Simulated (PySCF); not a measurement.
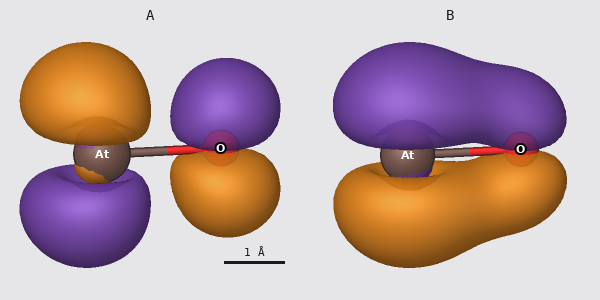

Figure 1: AtO (charge −1). Two frontier orbitals, each drawn at the value that holds 80 % of its norm (orange and purple are the two phases), in no order; of a degenerate pair one member is drawn.

Core potentials replace the inner electrons of At.

All numbers below come from PySCF, PBE0/aug-cc-pVDZ(-PP), non-relativistic Hamiltonian with scalar-relativistic core potentials where named, at a bond length of 2.075 Å.

Label each orbital by symmetry, say whether it is occupied, and order them by energy.

Orbital B: π, occupied, −2.84 eV; bonding, with no node between the atoms.
Orbital A: π, occupied, −0.42 eV; antibonding, with a node between the atoms.
